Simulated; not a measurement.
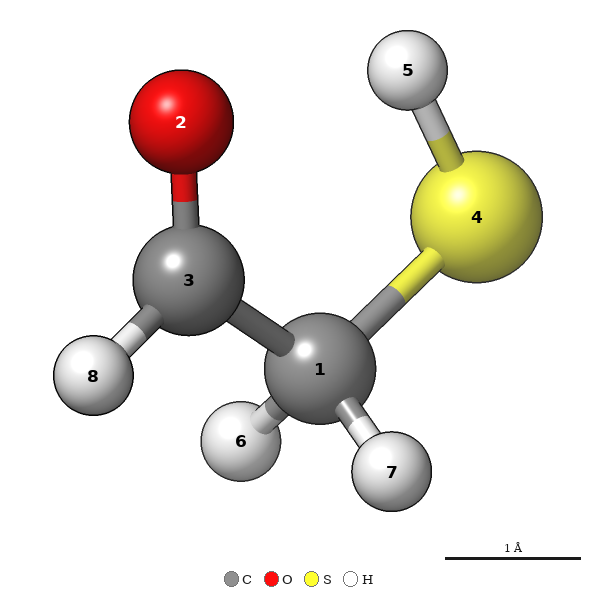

Computed geometry: PBE0-D4/def2-TZVP optimisation. No frequency run is at hand to confirm it as a minimum.

**What is the geometry at S4?**

S4 has 2 neighbours (C1 at 1.80, H5 at 1.35 Å); the arrangement is bent.

**What is the geometry at C1?**

C1 has 4 neighbours (C3 at 1.50, S4 at 1.80, H6 at 1.10, H7 at 1.10 Å); the arrangement is tetrahedral.

**What is the geometry at C3?**

C3 has 3 neighbours (C1 at 1.50, O2 at 1.20, H8 at 1.11 Å); the arrangement is trigonal planar.

**What is the dihedral angle S4–C1–C3–O2?**

0° in size, that is syn (eclipsed).

A run of the PBE0-D4/def2-TZVP calculation behind this (8 atoms in its input) took 23 s of wall time on 2 threads of Arm Neoverse V2. The host was shared, and the program was a development build.
